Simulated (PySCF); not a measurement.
**C6H13Si (charge +1): spin–spin coupling calculation**

C6H13Si, charge +1, computed with CAM-B3LYP/6-31++G** indirect spin-spin coupling, non-relativistic, gas phase (PySCF 2.14.0).

The run did not end well. The geometry comes from this level: GFN2-xTB.

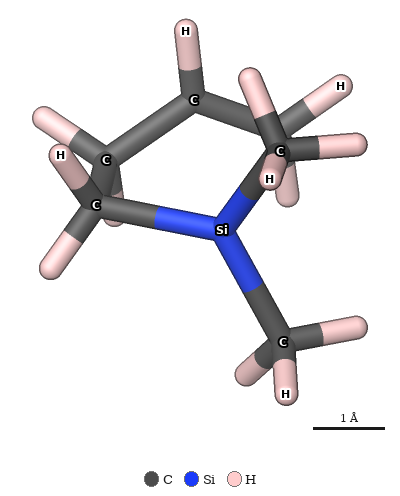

*The structure as given in the input (stick view, seen at an oblique angle).*

Bond lengths as drawn: C–C 1.33 to 1.55 Å, C–H 1.08 to 1.09 Å and C–Si 1.89 to 1.90 Å.

Input file
```
{"job": {"kind": "j", "xc": "CAM-B3LYP", "basis": "6-31++G**", "scf": {"max_cycle": 8}}, "charge": 1, "multiplicity": 1}
C      1.644352    -0.578886     0.989645
C      1.678145     0.543789     0.278379
C      1.496461     0.582270    -1.207195
C      0.002062     0.885214    -1.458090
Si    -0.935693    -0.024984    -0.076254
C     -1.308778    -1.863765    -0.277624
C     -1.621312     0.933123     1.396210
H      1.640182    -1.548887     0.520684
H      1.724841    -0.572183     2.062618
H      1.766233     1.500786     0.774121
H      1.761180    -0.381488    -1.641729
H      2.121223     1.347863    -1.663987
H     -0.169491     1.963212    -1.396445
H     -0.289332     0.582056    -2.465041
H     -0.729625    -2.315573    -1.083516
H     -1.099958    -2.421993     0.634722
H     -2.361162    -2.022725    -0.510107
H     -2.661508     1.208049     1.228245
H     -1.593077     0.340075     2.309713
H     -1.069891     1.854725     1.582617
```

The first line tells a small driver script what to run in PySCF; the rest is the geometry in Å.

Hardware: 1 CPU thread, shared host.

Launched with:
```bash
OMP_NUM_THREADS=1 python <driver script> task.json out
```

Output
```
final grid: 149016 points
cycle   1  E = -525.4950175583  dE =  8.916e-01  |g| = 4.034e-01  |ddm| = 4.692e+00
cycle   2  E = -525.5221517214  dE = -2.713e-02  |g| = 2.808e-01  |ddm| = 2.264e+00
cycle   3  E = -525.5441726558  dE = -2.202e-02  |g| = 3.181e-02  |ddm| = 9.119e-01
cycle   4  E = -525.5444263849  dE = -2.537e-04  |g| = 1.462e-02  |ddm| = 9.751e-02
cycle   5  E = -525.5444816884  dE = -5.530e-05  |g| = 2.927e-03  |ddm| = 3.773e-02
cycle   6  E = -525.5444839436  dE = -2.255e-06  |g| = 1.236e-03  |ddm| = 9.244e-03
cycle   7  E = -525.5444843725  dE = -4.289e-07  |g| = 1.815e-04  |ddm| = 3.627e-03
cycle   8  E = -525.5444843872  dE = -1.469e-08  |g| = 6.608e-05  |ddm| = 8.243e-04
SCF not converged, last energy = -525.5444843872
```

Outcome

| quantity | value |
| --- | --- |
| outcome | not converged |
| total energy | −525.544484 hartree |
| HOMO | −13.81 eV |
| LUMO | −5.40 eV |
| wall time | 11 s |
| peak memory | 0.94 GiB |

What went wrong

Some settings of this run were drawn to be unusual or wrong. The run did not converge. At least one of its steps failed, so the values that rest on that step are not results.

Hardware used: one thread of AMD EPYC 9R45. The machine was shared with other jobs.
